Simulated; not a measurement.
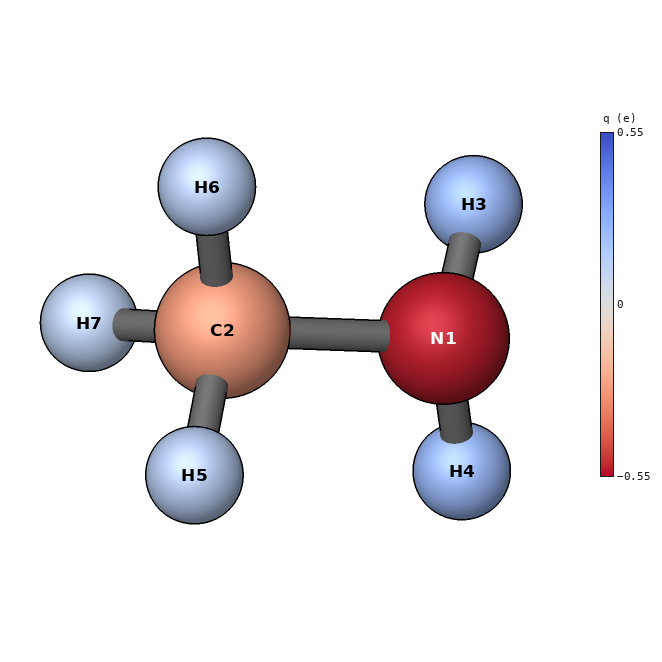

Atoms are coloured by their Mulliken charges. Computed geometry: PBE0-D4/def2-TZVP optimisation. Properties computed with RKS PBE0-D4/def2-TZVP.

List the Mulliken charges.

```
atom  value (e)
  N1      −0.52
  C2      −0.27
  H3       0.22
  H4       0.22
  H5       0.12
  H6       0.12
  H7       0.10
```

Mulliken values depend strongly on the basis set and can even reverse the polarity of a bond.

Time and hardware: the PBE0-D4/def2-TZVP relaxation behind this (7 atoms in its input) took 1.1 s of wall time on 8 threads of Arm Neoverse V2. The host was shared, so the time is rough. The program was a development build.
